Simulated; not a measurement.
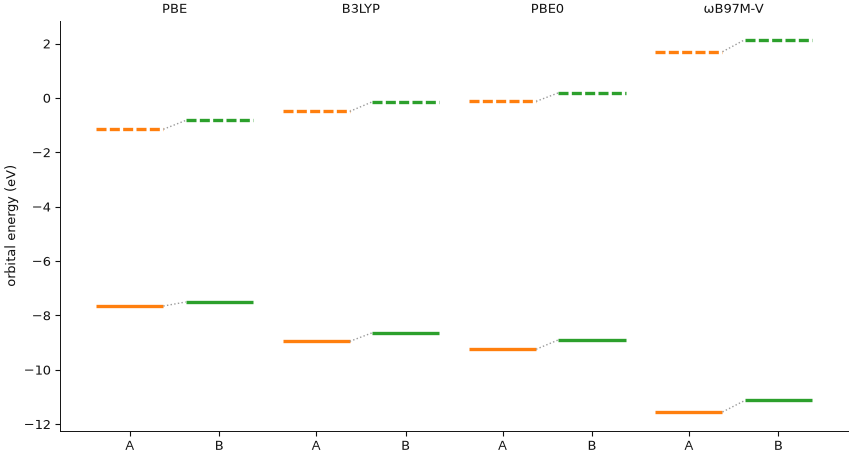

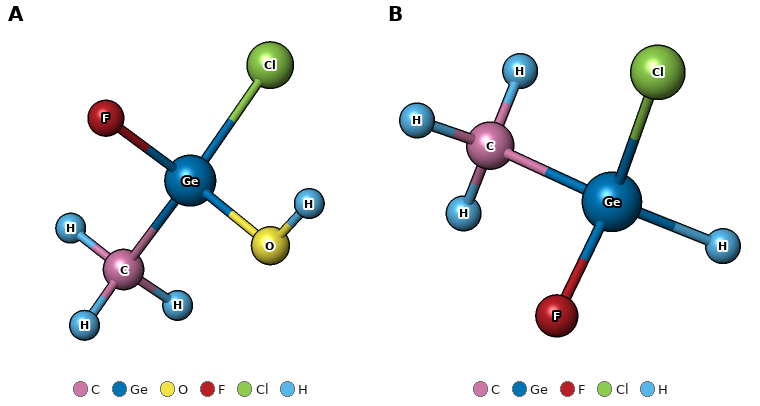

One change: A, CH₄ClFGeO (SMILES [CH3][Ge@]([OH])([F])[Cl]), becomes B, CH₄ClFGe (SMILES [CH3][Ge@H]([F])[Cl]). OH on Ge is replaced by H. HOMO (solid) and LUMO (dashed) computed in def2-TZVPP at PBE0-D4/def2-TZVP geometries, both minima by their frequencies, gas phase. Empty levels above zero depend strongly on the basis.

Question: What does the change do to HOMO and LUMO?

Answer: PBE: the HOMO rises by 0.15 eV, the LUMO rises by 0.33 eV, and the separation goes from 6.50 to 6.68 eV. B3LYP: the HOMO rises by 0.31 eV, the LUMO rises by 0.35 eV, and the separation goes from 8.46 to 8.50 eV. PBE0: the HOMO rises by 0.35 eV, the LUMO rises by 0.32 eV, and the separation goes from 9.12 to 9.09 eV. ωB97M-V: the HOMO rises by 0.43 eV, the LUMO rises by 0.45 eV, and the separation goes from 13.25 to 13.27 eV.

Question: Do the functionals agree on the effect?

Answer: They agree on the direction for both levels; the HOMO shift lies between 0.15 and 0.43 eV and the LUMO shift between 0.32 and 0.45 eV, while the separations themselves differ by up to 6.7 eV between functionals.
